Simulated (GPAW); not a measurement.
# CO in line between two Cu chains: one junction, four ways to compute it

The conductance of CO in line between two Cu chains at zero bias, for electrons of each energy, on one geometry (GPAW), by PBE and DZP basis; PBE and SZP basis; PBE and SZ basis; RPBE and DZP basis. SZ, SZP and DZP are atomic-orbital bases of growing size. The atoms stand where they were built, without relaxation. Both spins are treated alike.

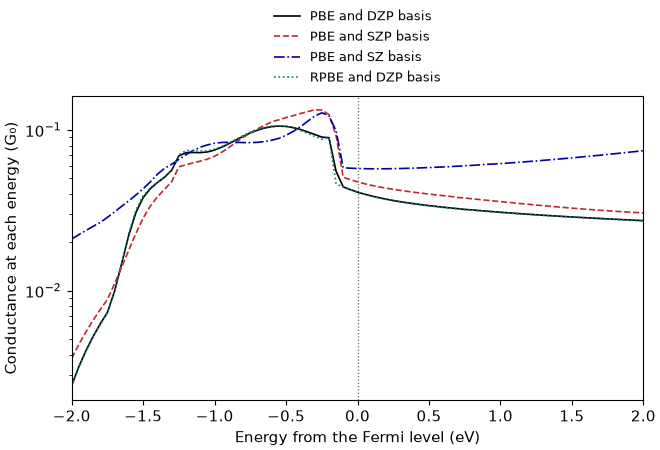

| run | conductance at the Fermi level (G₀ = 2e²/h) |
| --- | --- |
| PBE and DZP basis | 0.0411 |
| PBE and SZP basis | 0.0476 |
| PBE and SZ basis | 0.0576 |
| RPBE and DZP basis | 0.0410 |

At the Fermi level the largest conductance, 0.0576 G₀ (PBE and SZ basis), is 1.4 times the smallest, 0.0410 G₀ (RPBE and DZP basis). Elsewhere in the window they part by up to a factor of 8.1.

Measured cost of this study's runs, whether or not they are used above (GPAW, transmission, Cu10CO, 12 atoms, k-mesh 1×1×3, transverse mesh 1×1), all on 1 thread of Intel Xeon Platinum 8375C at 2.90GHz (Ice Lake), shared host:

| level | basis | wall time |
| --- | --- | --- |
| PBE, LCAO | dzp | 70 s |
| PBE, LCAO | szp(dzp) | 74 s |
| PBE, LCAO | sz(dzp) | 62 s |
| RPBE, LCAO | dzp | 75 s |
